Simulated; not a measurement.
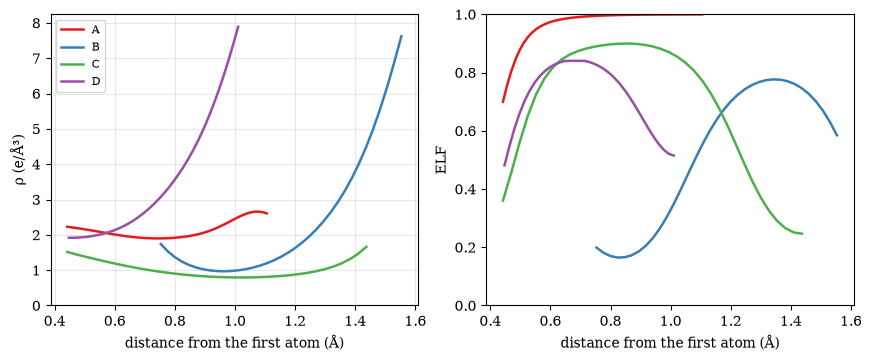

Figure 1: CH₂F₃Te (SMILES FC[Te+](F)F) (charge +1). Electron density and electron localisation function along straight lines between neighbouring atoms. The curves leave out the atomic cores.

Geometry: PBE0-D3(BJ)/def2-SVP; core potentials replace the inner electrons of Te.

All numbers below come from isolated molecule in a Gaussian basis; Kohn-Sham density functional theory, functional PBE0.

Input

```
basis:
  gaussian:
    orbitals: def2-TZVPD
crystal:
  periodic: [false, false, false]
  atoms:
    - {symbol: C, position_ang: [0.244703, -0.409922, -0.741440]}
    - {symbol: F, position_ang: [-0.961892, 0.436512, 1.851441]}
    - {symbol: F, position_ang: [-0.932472, 2.283903, -0.239940]}
    - {symbol: F, position_ang: [1.487619, -0.769115, -1.025870]}
    - {symbol: Te, position_ang: [0.308258, 1.245040, 0.721666]}
    - {symbol: H, position_ang: [-0.296047, 0.022153, -1.602430]}
    - {symbol: H, position_ang: [-0.332141, -1.195991, -0.222028]}
total_charge: 1
hamiltonian:
  xc: pbe0
output: {forces: true, orbitals: {seedname: orbitals}}
```

Command:

```sh
dft run input.yaml --threads 1 --pin off --max-ram 2610MiB --events-out events.jsonl --progress --plain --runs-dir runs
```

> Which curve belongs to which contact (C–F, C–H, C–Te and Te–F)? The first atom named is at distance zero.

Curve A: C–H (1.10 Å): ρ at the midpoint is about 2.1 e/Å³; the ELF climbs to about 1 towards the hydrogen, as it does in any bond to H (a covalent bond by its length). Curve B: Te–F (1.88 Å): ρ at the midpoint is about 0.97 e/Å³; the ELF peaks at about 0.80 in the valence shell of F, 0.5 Å from its nucleus, and drops to about 0.15 between the two atoms. Curve C: C–Te (2.21 Å): the density is about 0.81 e/Å³ at the midpoint; the ELF peaks at about 0.90 between the atoms (a covalent bond). Curve D: C–F (1.32 Å): the density is about 2.4 e/Å³ at the midpoint; the ELF peaks at about 0.85 between the atoms, as expected for a polar covalent bond.

Cost: the run behind this (7 atoms in its input) needed 17 s of wall time on one thread of Intel Xeon Platinum 8259CL (Skylake/Cascade Lake). The host was shared with other jobs. The program was a development build.
